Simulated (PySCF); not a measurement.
**Run report: C₄H₃BBrP, NMR shielding calculation**

C₄H₃BBrP, SMILES C#CC#CB(P)Br, computed with GIAO PBE0/pcSseg-1 NMR shielding, non-relativistic, gas phase (PySCF 2.14.0).

The geometry comes from this level: GFN2-xTB. It belongs to a series of runs on one base structure; here: PBE0/pcSseg-1; grid level 4; aux def2-universal-jkfit. Figures and captions count atoms from 1; the log counts them from 0 in places.

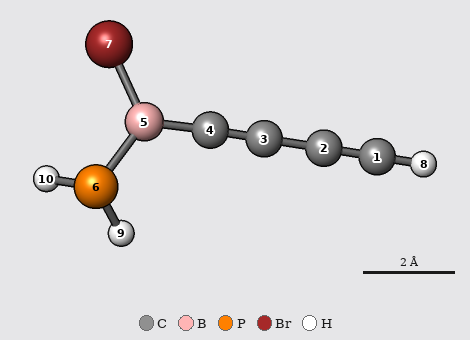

*The structure (ball-and-stick view, seen at a tilt; atoms are numbered from 1 in the order of the input).*

Bond lengths as drawn: B–Br 1.89 Å, B–C 1.49 Å, B–P 1.90 Å, C–C 1.21 to 1.35 Å, C–H 1.05 Å and H–P 1.38 Å.

### Input
```
{"job": {"kind": "nmr", "xc": "PBE0", "basis": "pcSseg-1", "pop": false, "grid": 4, "scf": {"aux": "def2-universal-jkfit"}}, "charge": 0, "multiplicity": 1}
C      3.696273     0.084767    -0.340655
C      2.498060     0.195100    -0.251228
C      1.154393     0.315440    -0.150144
C     -0.055878     0.427052    -0.053780
B     -1.537664     0.515322     0.046133
P     -2.583803    -1.049267     0.303381
Br    -2.389583     2.202581     0.111257
H      4.737938    -0.011236    -0.415161
H     -1.905715    -1.909843    -0.539545
H     -3.605138    -0.765263    -0.585628
```

The first line tells a small driver script what to run in PySCF; the rest is the geometry in Å.

Hardware: 1 CPU thread, shared host.

Launched with:
```bash
OMP_NUM_THREADS=1 python <driver script> task.json out
```

### The program's output
```
final grid: 248920 points
cycle   1  E = -3093.5064183650  dE = -1.769e-01  |g| = 7.480e-01  |ddm| = 3.733e+00
cycle   2  E = -3093.5116070390  dE = -5.189e-03  |g| = 4.501e-01  |ddm| = 7.066e-01
cycle   3  E = -3093.5232539259  dE = -1.165e-02  |g| = 2.545e-01  |ddm| = 4.880e-01
cycle   4  E = -3093.5382185686  dE = -1.496e-02  |g| = 9.474e-02  |ddm| = 2.727e-01
cycle   5  E = -3093.5407300064  dE = -2.511e-03  |g| = 1.305e-02  |ddm| = 9.776e-02
cycle   6  E = -3093.5407842802  dE = -5.427e-05  |g| = 3.662e-03  |ddm| = 2.264e-02
cycle   7  E = -3093.5407869265  dE = -2.646e-06  |g| = 2.246e-03  |ddm| = 4.599e-03
cycle   8  E = -3093.5407881203  dE = -1.194e-06  |g| = 6.971e-04  |ddm| = 2.257e-03
cycle   9  E = -3093.5407882512  dE = -1.310e-07  |g| = 1.279e-04  |ddm| = 7.808e-04
cycle  10  E = -3093.5407882557  dE = -4.495e-09  |g| = 3.966e-05  |ddm| = 2.433e-04
cycle  11  E = -3093.5407882562  dE = -4.629e-10  |g| = 1.271e-05  |ddm| = 6.246e-05
converged SCF energy = -3093.5407882562

GIAO shielding tensors (ppm)
atom      isotropic    diamagn.    paramagn.     s11        s22        s33       span
  0 C       86.056     265.671    -179.615     21.881     39.814    196.472    174.591
  1 C      114.905     243.174    -128.270     22.482     25.628    296.603    274.121
  2 C       56.491     247.461    -190.971     13.808     24.386    131.277    117.469
  3 C      103.224     263.017    -159.792    -11.713      0.781    320.605    332.318
  4 B       30.670     192.134    -161.464    -50.408     27.717    114.701    165.108
  5 P      478.609     966.067    -487.458    352.296    475.616    607.915    255.619
  6 Br    1972.709    3122.958   -1150.249   1142.601   2056.394   2719.132   1576.531
  7 H       28.485      34.989      -6.504     24.792     24.879     35.785     10.993
  8 H       28.562      29.805      -1.242     23.787     26.968     34.931     11.143
  9 H       28.685      28.533       0.152     23.733     27.711     34.610     10.877
```

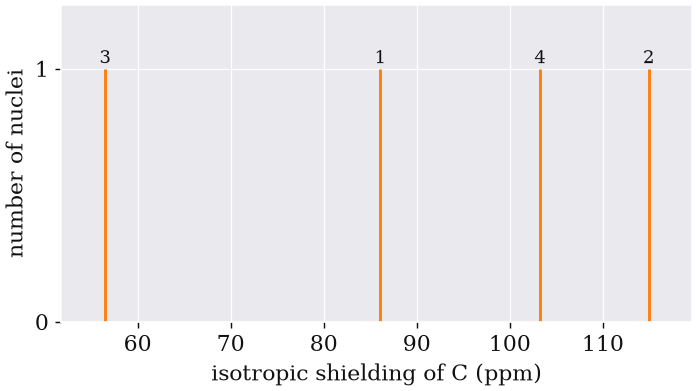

*Isotropic shieldings of the carbon nuclei in this fixed geometry, labelled by atom number; shielding grows to the right, so chemical shift grows to the left.*

The least shielded is C3 (56.5 ppm), the most shielded C2 (114.9 ppm).

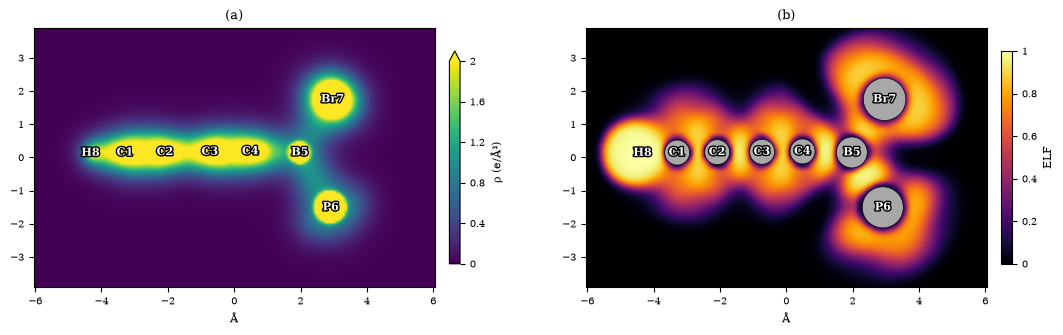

*(a) total electron density; (b) electron localisation function on the plane of atoms C4, B5 and P6. Grey discs, where drawn, cover atomic cores.*

The section cuts through C, B, P, Br and H sites. C–C (1.21 Å): ρ at the midpoint is about 2.7 e/Å³; the ELF peaks at about 0.90 between the atoms (a multiple bond by its length, whose ELF region spreads away from the axis). C–B (1.49 Å): ρ at the midpoint is about 1.5 e/Å³; the ELF peaks at about 0.95 between the atoms (localised, shared-pair bonding). B–P (1.90 Å): ρ is about 1 e/Å³ halfway; the ELF peaks at about 0.95 between the atoms (a shared electron pair).

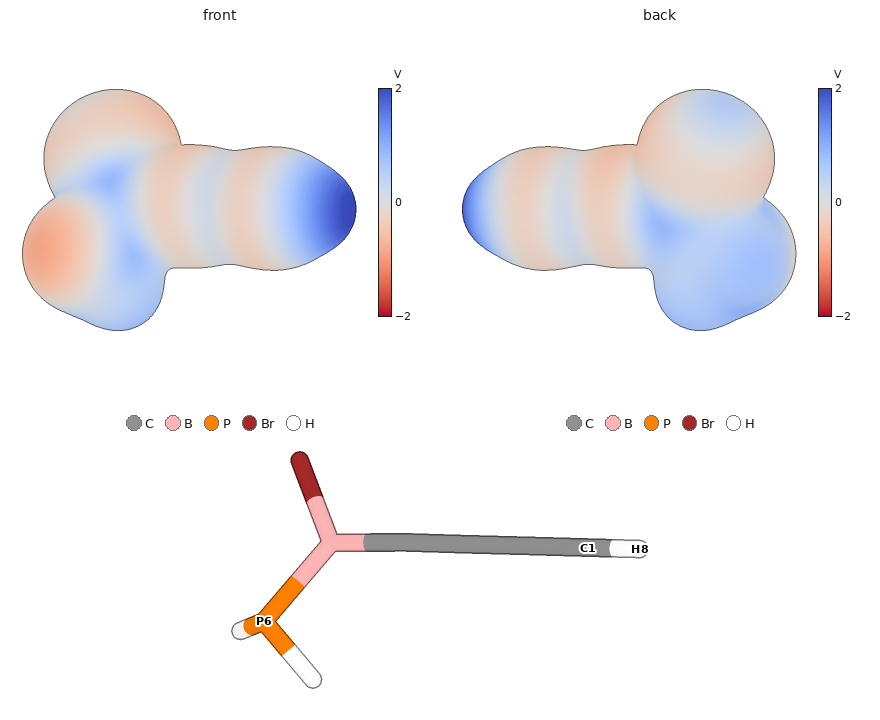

*The molecular electrostatic potential painted on the density surface at 0.002 e/bohr³, seen at a tilt and from behind; the colour scale runs from red (negative) to blue (positive). The bare structure is drawn below in the same view.*

Its dipole moment is 2.06 D.

### Summary

| quantity | value |
| --- | --- |
| outcome | converged |
| total energy | −3093.540788 hartree |
| HOMO | −7.45 eV |
| LUMO | −2.83 eV |
| dipole moment | 2.06 D |
| isotropic shielding, C | 56.5 to 114.9 ppm |
| isotropic shielding, B | 30.7 ppm |
| isotropic shielding, P | 478.6 ppm |
| isotropic shielding, Br | 1972.7 ppm |
| isotropic shielding, H | 28.5 to 28.7 ppm |
| wall time | 18 s |
| peak memory | 0.73 GiB |

Settings chosen away from the usual ones: PBE0/pcSseg-1; grid level 4; aux def2-universal-jkfit. Spin–orbit coupling is left out, which matters for the heavy atoms.

Hardware: one thread of AMD EPYC 9R45. The machine was shared with other jobs.
